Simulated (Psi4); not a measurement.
# HSE06/def2-SVP (core potential) run of C2H3I (vinyl iodide)

What is the vertical ionisation energy of C2H3I (vinyl iodide) at HSE06/def2-SVP (core potential)? Input form: a Python script.

The results are computed with Psi4 1.11.

2 further runs of the same task are left out: 2 set aside as unsound or not needed.

## Step 1: Starting point

The species is C2H3I (6 atoms), meant as a singlet with charge 0. As SMILES, `C=CI`. The coordinates come from a PBE0-D4/def2-TZVP relaxation.

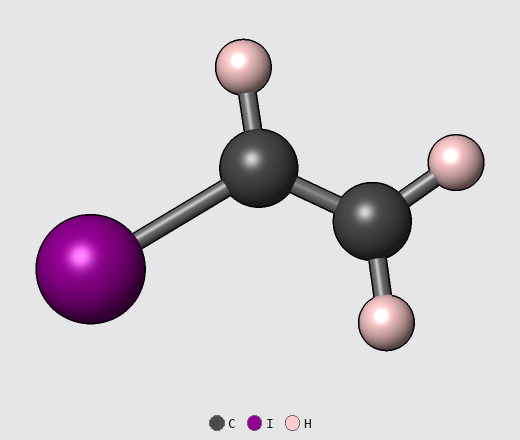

The structure, seen from a chosen angle (carbon dark grey, iodine purple, hydrogen pink).

## Step 2: Energy and gradient at HSE06/def2-SVP (core potential)

Contents of c2h3i.xyz:

```xyz
6
C2H3I
C     -0.622970     0.068690    -0.457440
C      0.372870     0.151340     0.404440
I      1.844550    -1.301740     0.608640
H     -0.748780    -0.771200    -1.129510
H     -1.355590     0.868170    -0.507340
H      0.509920     0.984730     1.081200
```

Contents of calc.py:

```python
import psi4

psi4.set_memory(1600000000)
psi4.set_num_threads(1)
psi4.core.set_output_file('run.log', False)

with open('c2h3i.xyz') as f:
    atoms = ''.join(f.readlines()[2:])
geom = psi4.geometry('0 1\n' + atoms + 'symmetry c1\nno_reorient\nno_com')

psi4.set_options({
    'puream': True,
    'e_convergence': 1e-09,
    'd_convergence': 1e-08,
    'scf_type': 'pk',
    'dft_radial_points': 99,
    'dft_spherical_points': 590,
})

e_tot, wfn = psi4.gradient('hse06/def2-SVP', return_wfn=True)
print('gradient / Eh bohr^-1')
print(e_tot.np.round(6))
print(f'energy = {wfn.energy():.10f} Eh')
```

On the command line:

```bash
$ python calc.py
```

run.log:

```text
[...]
    !!!  WARNING: ECP capability is in beta. Please check occupations closely.  !!!
[...]
  Running in c1 symmetry.
[...]
  Nuclear repulsion =  105.312840774692205
[...]
  Multiplicity = 1
[...]
  Nalpha       = 20
  Nbeta        = 20
[...]
    Number of basis functions: 69
[...]
   @RKS iter   1:  -375.31073355061500   -2.86290e+00   9.02425e-03 DIIS/ADIIS
[...]
   @RKS iter  15:  -375.54463721210919    8.98808e-10   2.45246e-09 DIIS
[...]
    Orbital Energies [Eh]
    ---------------------
    Doubly Occupied:
       1A    -10.271831     2A    -10.237945     3A     -6.885740
       4A     -4.903210     5A     -4.888523     6A     -4.888084
       7A     -1.929958     8A     -1.925007     9A     -1.924714
      10A     -1.912019    11A     -1.912018    12A     -0.800200
      13A     -0.695392    14A     -0.571921    15A     -0.476608
      16A     -0.435171    17A     -0.346546    18A     -0.325165
      19A     -0.259270    20A     -0.242504
[...]
  @RKS Final Energy:  -375.54463721210919
   => Energetics <=
    Nuclear Repulsion Energy =            105.3128407746922051
    One-Electron Energy =                -831.1805324242843653
    Two-Electron Energy =                 376.8647849582323488
    DFT Exchange-Correlation Energy =     -26.5417305207493719
    Empirical Dispersion Energy =           0.0000000000000000
    VV10 Nonlocal Energy =                  0.0000000000000000
    Total Energy =                       -375.5446372121091940
[...]
 Multipole Moments:
 ------------------------------------------------------------------------------------
     Multipole            Electronic (a.u.)      Nuclear  (a.u.)        Total (a.u.)
 ------------------------------------------------------------------------------------
 L = 1.  Multiply by 2.5417464519 to convert [e a0] to [Debye]
 Dipole X            :        -81.6518210           81.2935613           -0.3582598
 Dipole Y            :         57.2517377          -56.9594068            0.2923309
 Dipole Z            :        -27.1944851           27.1031135           -0.0913717
 Magnitude           :                                                    0.4713345
[...]
  -Total Gradient:
     Atom            X                  Y                   Z
    ------   -----------------  -----------------  -----------------
       1        0.003755173742    -0.000320099300     0.002818859176
       2       -0.003666687817     0.001455257362    -0.001979602998
       3       -0.004720678340     0.004228370883    -0.000948767967
       4        0.000995123722     0.005316027408     0.004414793665
       5        0.004374977597    -0.004845107201     0.000252260315
       6       -0.000734961695    -0.005837506233    -0.004558438016
[...]
```

On the terminal:

```text
gradient / Eh bohr^-1
[[ 0.003755 -0.00032   0.002819]
 [-0.003667  0.001455 -0.00198 ]
 [-0.004721  0.004228 -0.000949]
 [ 0.000995  0.005316  0.004415]
 [ 0.004375 -0.004845  0.000252]
 [-0.000735 -0.005838 -0.004558]]
energy = -375.5446372121 Eh
```

It took 44 s on 1 thread of AMD EPYC 7B13 (Zen 3), shared host; peak memory 0.86 GiB.

## Step 3: The doublet cation: the energy at UHSE06/def2-SVP (core potential)

c2h3i.xyz is that of step 2.

Contents of job.py:

```python
import psi4

psi4.set_memory('1600 MB')
psi4.set_num_threads(1)
psi4.core.set_output_file('psi4.out', False)

with open('c2h3i.xyz') as f:
    atoms = ''.join(f.readlines()[2:])
molecule = psi4.geometry('1 2\n' + atoms + 'symmetry c1')

options = {'basis': 'def2-SVP', 'reference': 'uks', 'puream': True, 'e_convergence': 1e-09, 'd_convergence': 1e-08, 'scf_type': 'pk', 'dft_radial_points': 99, 'dft_spherical_points': 590, 'maxiter': 100}
psi4.set_options(options)

energy_value, wavefunction = psi4.energy("hse06", return_wfn=True)
psi4.oeprop(wavefunction, "QUADRUPOLE", "MULLIKEN_CHARGES", "DIPOLE")
print('E =', round(energy_value, 9))
```

On the command line:

```bash
$ python job.py
```

psi4.out, shortened:

```text
[...]
    !!!  WARNING: ECP capability is in beta. Please check occupations closely.  !!!
[...]
  Running in c1 symmetry.
[...]
  Nuclear repulsion =  105.312840774692205
[...]
  Multiplicity = 2
[...]
  Nalpha       = 20
  Nbeta        = 19
[...]
    Number of basis functions: 69
[...]
   @UKS iter   1:  -375.05781743446130   -2.61039e+00   7.23321e-03 DIIS/ADIIS
[...]
   @UKS iter  16:  -375.20553750245097    6.87805e-10   6.34073e-09 DIIS
[...]
   @S^2 Observed:                7.599965704E-01
[...]
  @UKS Final Energy:  -375.20553750245097
   => Energetics <=
    Nuclear Repulsion Energy =            105.3128407746922051
    One-Electron Energy =                -820.8688175922359278
    Two-Electron Energy =                 366.6472470622376250
    DFT Exchange-Correlation Energy =     -26.2968077471448680
    Empirical Dispersion Energy =           0.0000000000000000
    VV10 Nonlocal Energy =                  0.0000000000000000
    Total Energy =                       -375.2055375024509658
[...]
 Multipole Moments:
 ------------------------------------------------------------------------------------
     Multipole            Electronic (a.u.)      Nuclear  (a.u.)        Total (a.u.)
 ------------------------------------------------------------------------------------
 L = 1.  Multiply by 2.5417464519 to convert [e a0] to [Debye]
 Dipole X            :         30.0676453          -31.3934741           -1.3258288
 Dipole Y            :        -21.4550693           22.3313832            0.8763139
 Dipole Z            :          9.7614513          -10.2392173           -0.4777660
 Magnitude           :                                                    1.6595206
 L = 2.  Multiply by 1.3450342976 to convert [e a0^2] to [Debye ang]
 Quadrupole XX       :       -201.3742731          183.9616696          -17.4126035
 Quadrupole XY       :        110.3763635         -116.1851580           -5.8087946
[...]
  Mulliken Charges: (a.u.)
   Center  Symbol    Alpha    Beta     Spin     Total
       1     C     3.12961  2.75379  0.37583  0.11660
       2     C     3.11969  3.13111 -0.01143 -0.25080
       3     I    12.51265 11.83873  0.67392  0.64862
       4     H     0.41904  0.43655 -0.01751  0.14442
       5     H     0.40835  0.42708 -0.01873  0.16457
       6     H     0.41066  0.41274 -0.00208  0.17659
   Total alpha = 20.00000, Total beta = 19.00000, Total charge =  1.00000
```

Standard output:

```text
E = -375.205537502
```

Wall time 51 s (1 thread of AMD EPYC 7B13 (Zen 3), shared host); peak memory 0.86 GiB.

## Step 4: Summary of results

Level: HSE06/def2-SVP (core potential).

| quantity | value |
| --- | --- |
| singlet C2H3I: total energy | -375.54464 Eh |
| singlet C2H3I: dipole moment | 1.20 D |
| singlet C2H3I: HOMO energy | -6.60 eV |
| singlet C2H3I: LUMO energy | -0.79 eV |
| singlet C2H3I: HOMO–LUMO gap | 5.81 eV |
| singlet C2H3I: largest force on an atom | 0.383 eV/Å |
| doublet cation: total energy | -375.20554 Eh |
| doublet cation: HOMO energy (highest over α and β) | -13.55 eV |
| doublet cation: LUMO energy (lowest over α and β) | -11.85 eV |
| doublet cation: ⟨S²⟩ | 0.760 |
| vertical ionisation energy (to the doublet cation) | 9.227 eV |

What this shows: Removing an electron at fixed nuclei costs 9.23 eV (890 kJ/mol). The largest force (singlet C2H3I) is 0.38 eV/Å: the shape isn't a stationary point for this species at this level. The negative HOMO energy of the first species, 6.60 eV, lies 2.63 eV below that difference.
